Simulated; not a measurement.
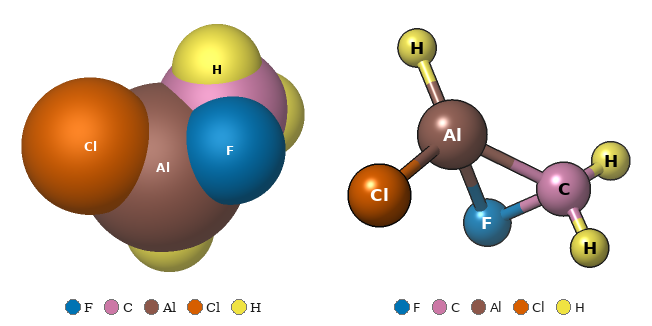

Both panels show the same species.

The geometry was computed by an optimisation with PBE0-D4/def2-TZVP. No frequency run is at hand to confirm it as a minimum.

> What is the molecular formula?

CH₃AlClF, 7 atoms: 1 carbon, 3 hydrogen, 1 aluminium, 1 chlorine and 1 fluorine.

> Count the bonded pairs by element.

2 C–H, 1 C–F, 1 C–Al, 1 Al–Cl, 1 Al–F, 1 Al–H. Sticks follow a distance rule.

> Which point group does it belong to?

C1.

> How many sets of symmetry-equivalent atoms are there?

7: 1 F, 1 C, 1 Al, 1 Cl, 1 H, 1 H, 1 H.

The parts below concern this one geometry. Atoms keep their numbers from picture to picture.

### Charges

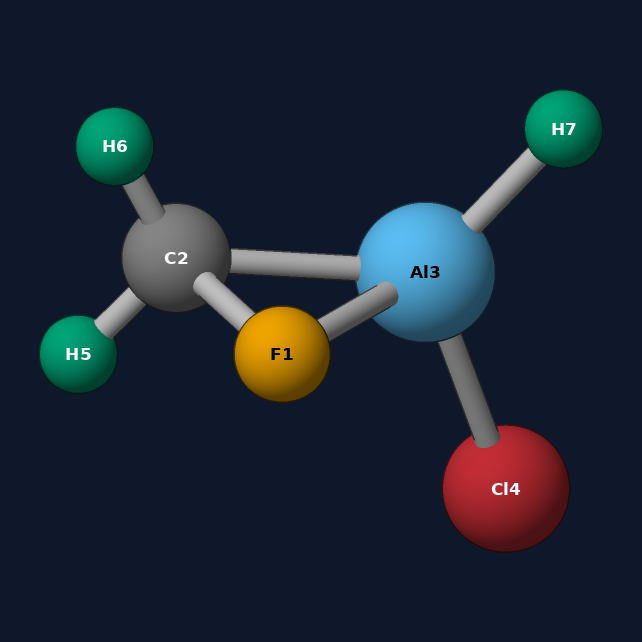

The questions are on Mulliken charges. No frequency run is at hand to confirm it as a minimum. Method: RKS PBE0-D4/def2-TZVP.

Give the Mulliken charges atom by atom.

```csv
atom,value (e)
F1,−0.18
C2,−0.26
Al3,0.51
Cl4,−0.28
H5,0.15
H6,0.15
H7,−0.10
```

### Electronic properties

No frequency run is at hand to confirm it as a minimum. Method: RKS PBE0-D4/def2-TZVPP.

Computed properties:

- HOMO energy (Kohn–Sham orbital): −8.31 eV
- LUMO energy (Kohn–Sham orbital): −0.63 eV
- HOMO–LUMO gap: 7.67 eV
- dispersion correction: −10.4 kJ/mol

### Dipole moment

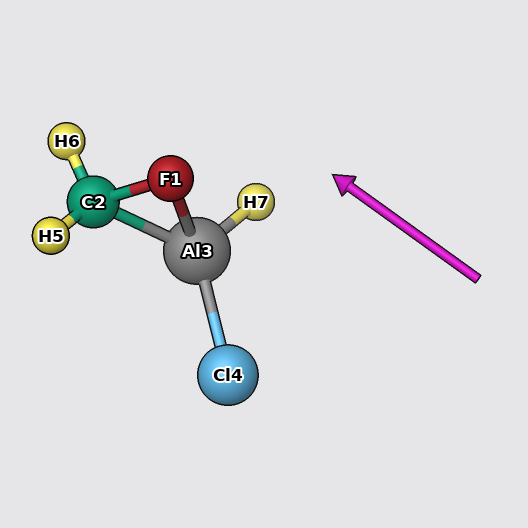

The arrow beside the molecule shows the direction of the dipole moment, from the negative to the positive end (its length means nothing). No frequency run is at hand to confirm it as a minimum. Level of theory: RKS PBE0-D4/def2-TZVP.

> Estimate the dipole moment.

2.56 D; it points from the side of Cl4 to the side of H6 (the outermost atoms at the two ends).

Mulliken values depend strongly on the basis set and can even reverse the polarity of a bond.

Wall-clock times with 7 atoms in the input: PBE0-D4/def2-TZVPP, 2.8 s; PBE0-D4/def2-TZVP, 26 s. They ran on 2 threads of Arm Neoverse V2. Launch command: `dft run in.yaml --threads 2 --pin off --events-out ev --progress --plain --max-ram 4352MiB`. The times give a sense of scale, and aren't a controlled comparison. The hosts were shared, so the times are rough. The program was a development build.
